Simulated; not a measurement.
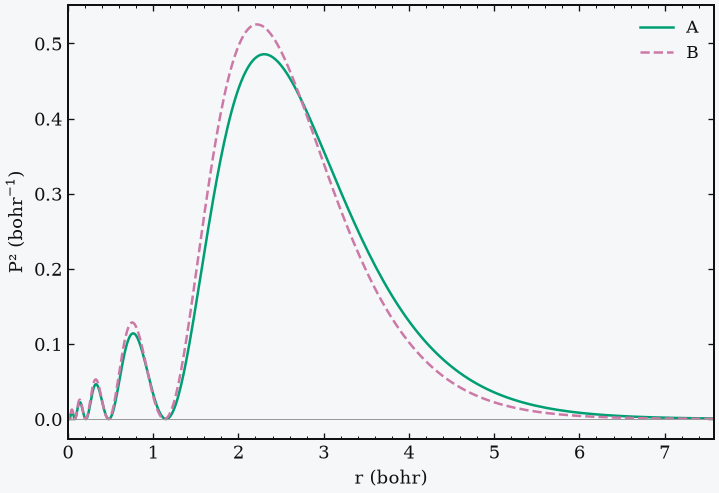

Two nuclei with the same 77 electrons, [Xe] 4f14 5d7 6s2 (5d3/2: 4, 5d5/2: 3), were computed: Pt⁺; Z = 77.5 with 77 electrons. The calculation used the in-house radial solver at this level: Dirac Kohn-Sham, LDA (Slater exchange, Perdew-Wang correlation), spin-unpolarised, spherical densities, finite nucleus.

The plot shows P² of the 6s orbital in both runs (large components where relativistic).

**Assign A and B.**

A is Z = 77.5 with 77 electrons (⟨r⟩ = 2.71 bohr, eigenvalue −10.7 eV); B is Pt⁺ (⟨r⟩ = 2.56 bohr, eigenvalue −15.3 eV). The larger nuclear charge pulls the orbital in.

Of two timed runs behind this, the shorter took 0.17 s of wall time and the longer 0.18 s, on one thread (processor not recorded).
